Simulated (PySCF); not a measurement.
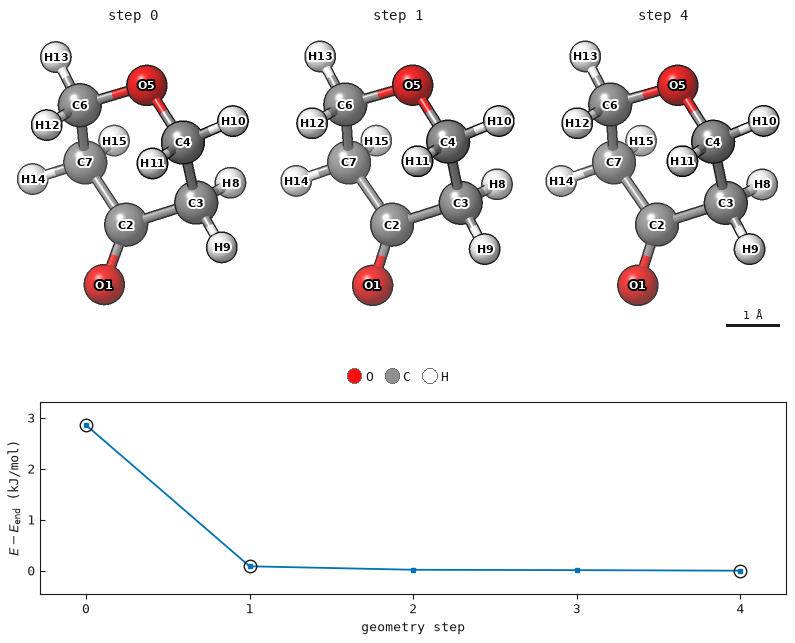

Frames of a relaxation of C$_{5}$H$_{8}$O$_{2}$, marked on the history of the run. Style: ball-and-stick. Shown at a tilt.

The start comes from GFN2-xTB.

Theory: PySCF 2.14.0, density-fitted response routines, PBE0-D3(BJ)/def2-SVP geometry optimisation, gas phase. 

Q: Describe the path.

A: After 4 geometry steps the energy has fallen by 2.86 kJ/mol. O1 moves most after the best rigid fit: 0.15 Å. By element the largest moves are O 0.15 Å, H 0.06 Å, C 0.03 Å. Near-neighbour distances that change, for instance: C3–H8 1.092 → 1.104 Å, C4–H11 1.101 → 1.110 Å, C3–C4 1.539 → 1.531 Å. The run took of the order of 90 core-seconds on a shared host. From step 0 to 1: O1 moves most (0.14 Å), energy −2.77 kJ/mol. From step 1 to 4: energy −0.09 kJ/mol.
